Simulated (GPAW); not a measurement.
# Charge redistribution in SnP

SnP (space group Fm3̄m, No. 225), a = 5.581 Å. Plotted is the PBE density from GPAW (a 450 eV cutoff and 7 × 7 × 7 k-points) minus the superposed densities of free spherical atoms, in a plane that holds the shortest Sn–P distance. The cell and the atoms were relaxed with PBE first. Red marks more electrons than in the free atoms, blue fewer; grey discs hide the 0.65 Å about each nucleus in or near the plane.

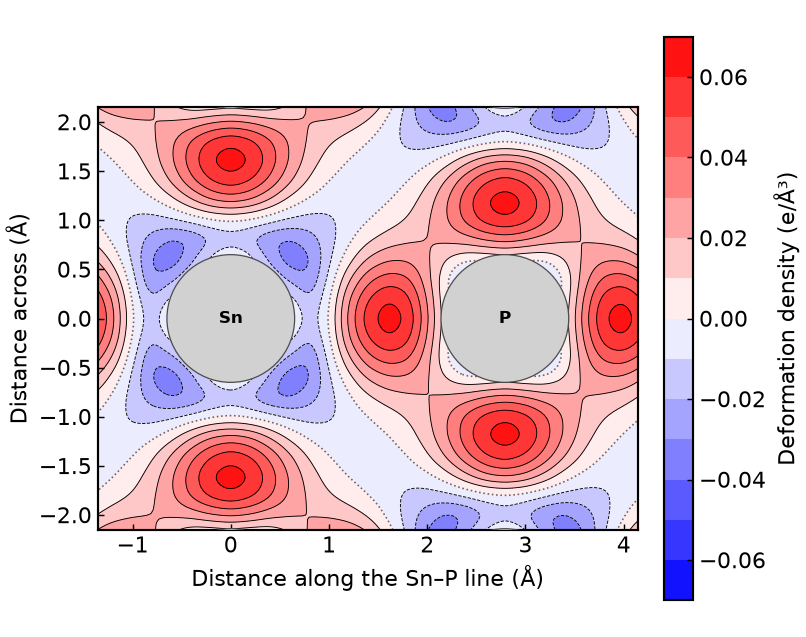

Sn and P are 2.79 Å apart. Along the line between them the deformation density peaks 1.17 Å from P, at 0.067 e/Å³; halfway it is 0.057 e/Å³. In this plane P sits in a shell of extra electrons and Sn in one of missing electrons. Counted over the region closer to an atom than to any other, the charges are P −0.23 e and Sn +0.23 e (positive where electrons were lost). Charges counted in this way are much smaller than oxidation numbers. Whether SnP takes this structure at room conditions isn't tested here.

Unless a measurement is named, the values are calculated.

Cost of the run (GPAW, SCF and density, PBE, SnP, 2 atoms, k-mesh 7×7×7, cutoff 450 eV): 5.8 s of wall time on 4 MPI ranks of AMD EPYC 7B13 (Zen 3), shared host.
